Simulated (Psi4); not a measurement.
## Run report: CuCl₂, single-point calculation

CuCl₂, multiplicity 2, computed with SCS-MP2/pcseg-3, UHF (Psi4 1.11).

The run did not end well. The geometry comes from this level: GFN2-xTB.

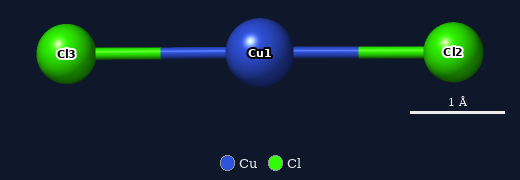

*The structure (ball-and-stick view, seen on its broad side; atoms are numbered from 1 in the order of the input). Sticks mark near contacts.*

**Input (cl2cu.json)**
```
{
  "schema_name": "qcschema_input",
  "schema_version": 1,
  "molecule": {
    "schema_name": "qcschema_molecule",
    "schema_version": 2,
    "symbols": ["Cu", "Cl", "Cl"],
    "geometry": [0.00478101, 0.0027401, 0.00103935, -0.0317474, -0.03856931, 3.93730107, 0.02696639, 0.03582921, -3.93835932],
    "molecular_charge": 0,
    "molecular_multiplicity": 2,
    "fix_com": true,
    "fix_orientation": true
  },
  "driver": "energy",
  "model": {
    "method": "scs-mp2",
    "basis": "pcseg-3"
  },
  "keywords": {
    "reference": "uhf",
    "freeze_core": true,
    "mp2_type": "df"
  }
}
```

Hardware: 1 thread of Intel Xeon (Granite Rapids), 192 GiB of memory available, shared host.

Launch command:
```bash
psi4 --qcschema cl2cu.json -n 1 --memory 1600MB
```

**File result.json**
```
{
 "driver": "energy",
 "model": {
  "method": "scs-mp2",
  "basis": "pcseg-3"
 }
}
```

**Outcome**

| quantity | value |
| --- | --- |
| outcome | stopped at the time limit |
| wall time | 6.6 min |
| peak memory | 1.4 GiB |

**Diagnosis**

The run was cut off by its time limit, so the output is incomplete.
